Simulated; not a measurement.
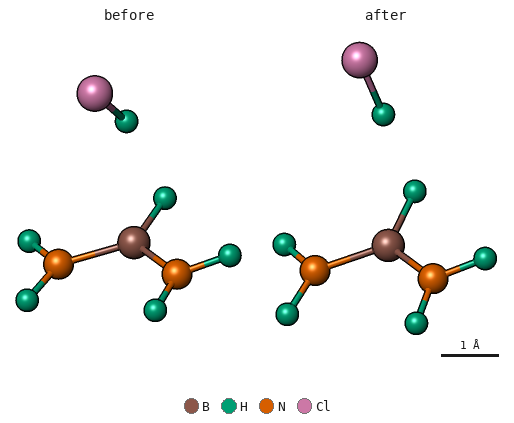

The structure of BN$_{2}$H$_{6}$Cl before (left) and after (right) a relaxation, at one scale.

The picture is a ball-and-stick view, seen at a tilt.

The run was meant to prepare an end point of a later path (reaction) calculation, from a guessed geometry; whether the relaxed structure still is that end point isn't judged here.

Method: RKS B3LYP-D4/def2-SVP.

Input
```yaml
crystal:
  periodic: [false, false, false]
  atoms:
    - { symbol: B, position_ang: [-0.032424, -0.230334, -0.160647] }
    - { symbol: H, position_ang: [-0.051331, -0.678667, 0.954908] }
    - { symbol: "N", position_ang: [1.226495, -0.005552, -0.758873] }
    - { symbol: H, position_ang: [2.096738, -0.146502, -0.26548] }
    - { symbol: H, position_ang: [1.349889, 0.387481, -1.683892] }
    - { symbol: "N", position_ang: [-1.265828, -0.059959, -0.822047] }
    - { symbol: H, position_ang: [-2.150964, -0.18117, -0.349606] }
    - { symbol: H, position_ang: [-1.354263, 0.346035, -1.745584] }
    - { symbol: Cl, position_ang: [-0.167015, 2.39517, 1.436455] }
    - { symbol: H, position_ang: [-0.037096, 1.074496, 1.564468] }
basis:
  gaussian: { orbitals: def2-SVP }
hamiltonian:
  xc: b3lyp
  dispersion: d4
relax:
  f_tol: 0.03
  max_steps: 50
```

Run as
```bash
dft run input.yaml --threads 2 --pin off --max-ram 3072MiB --backend cpu --events-out ev --progress --plain --runs-dir out
```

Summarise the run.

Answer. The energy falls by 11.6 kJ/mol in 8 accepted moves (11 points after the start). The largest force component goes from 1 to 0.022 eV/Å. The line search rejected the trial steps at points 3, 6, 10 of the run, counted from 0. The forces were under the threshold at step 8 (counted from 0), but the run went on from there. The atom that moves furthest after the best rigid fit is Cl9 (0.63 Å). By element the largest moves are Cl 0.63 Å, H 0.29 Å, N 0.11 Å, B 0.08 Å. Among the contacts that change: Cl9–H10 1.333 → 1.300 Å, B1–H2 1.202 → 1.218 Å.

Time and hardware: the B3LYP-D4/def2-SVP relaxation behind this (10 atoms in its input) needed 28 s of wall time on 2 threads of Arm Neoverse V1, with a peak memory of 0.18 GiB. The host was shared, so the time is rough. The program was a development build.
